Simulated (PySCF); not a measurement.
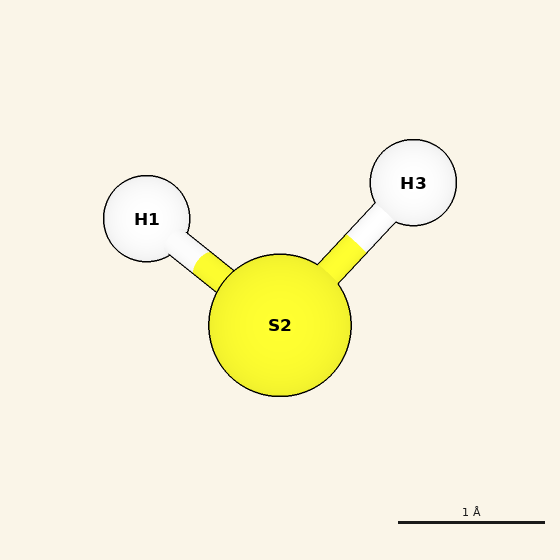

The view is orthographic, and the bar gives the scale. The computed structure is the end point of a PBE0-D4/def2-TZVP optimisation. No frequency run is at hand to confirm it as a minimum.

Give an XYZ file in the frame of the picture: x to the right, y up, z towards the viewer, origin at the mean of the atomic positions.

```xyz
3
H2S
H   -0.91   0.16  -0.41
S    0.00  -0.57   0.24
H    0.91   0.41   0.17
```

Cost: the PBE0-D4/def2-TZVP relaxation behind this (3 atoms in its input) needed 2.2 s on 4 threads of Arm Neoverse V2. The host was shared with other jobs, which can slow a run.
